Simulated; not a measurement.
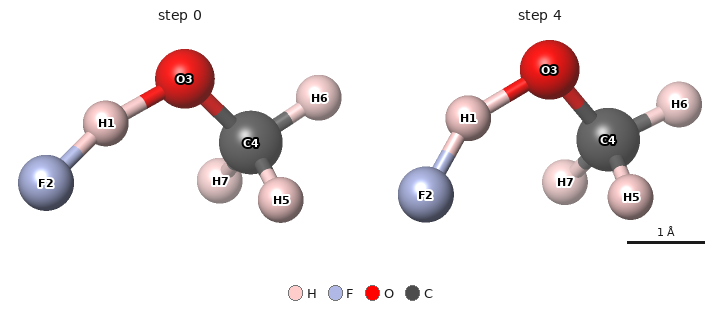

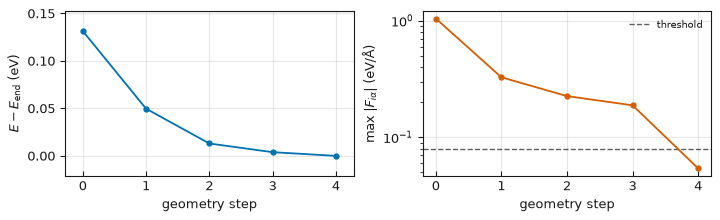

First and last geometry of a constrained relaxation of CH$_{4}$FO (multiplicity 2), with the history of the run. A ball-and-stick model, seen at a tilt.

The reaction that was planned forms H1–O3 and breaks H1–F2 (atoms numbered from 1 in input order).

All numbers below come from UKS PBE0-D4/def2-SVP. (held fixed: the distance between atoms 1 (H) and 3 (O), the distance between atoms 1 (H) and 2 (F), counting from 1; force threshold 0.08 eV/Å; at most 120 steps)

Question: Did the run converge, and what did it change?

Answer: It converged. The energy falls by 0.131 eV in 4 geometry steps. Largest force component left free by the constraints: 1 eV/Å at the start, 0.054 eV/Å at the end. F2 moves most after the best rigid fit: 0.36 Å. By element the largest moves are F 0.36 Å, H 0.25 Å, O 0.16 Å, C 0.06 Å. Among the contacts that change: O3–C4 1.343 → 1.365 Å, C4–H5 1.108 → 1.116 Å, C4–H7 1.101 → 1.105 Å. Bond angles that change, for instance: H1–O3–C4 113.1° → 103.7°, O3–C4–H5 111.6° → 105.6°, H6–C4–H7 109.6° → 114.2°. Cost: 6.5 s on 2 threads of Intel Xeon 6975P-C, with other jobs on the host.
